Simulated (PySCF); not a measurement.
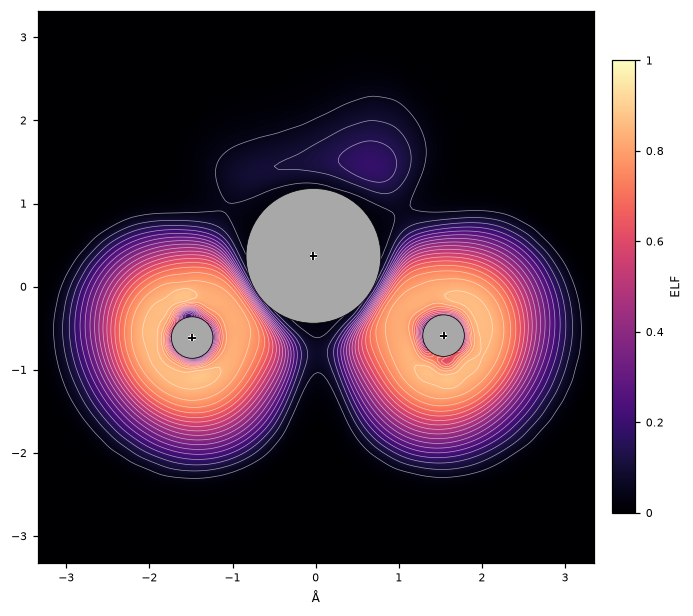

The ELF on a plane through atoms (crosses mark nuclei in the plane; grey discs cover the cores).

Level of theory: PBE0/pcSseg-1, SCF density, gas phase, non-relativistic (PySCF).

Candidates:
A. C₆H₇PS (SMILES C/C=P/c1cccs1)
B. C₅H₈Cl (SMILES C=C[CH+]CCCl) (charge +1)
C. AlF₄ (SMILES [F][Al-]([F])([F])[F]) (charge −1)

Q: Which candidate gave the map?

A: Candidate C: AlF₄ on the plane of atoms F1, Al2 and F4, which holds F and Al. Al–F (1.76 Å): the ELF peaks at about 0.85 in the valence shell of F, 0.5 Å from its nucleus, and is about 0.35 at the midpoint. Al–F (1.84 Å): the ELF peaks at about 0.85 in the valence shell of F, 0.6 Å from its nucleus, and is about 0.40 at the midpoint.

Run times: 3 timed runs behind this (PBE0/pcSseg-1 NMR shielding; inputs of 5 to 15 atoms) took 4.9 to 37 s of wall time each, on one thread of Arm Neoverse V1. The hosts were shared with other jobs, which can slow a run.
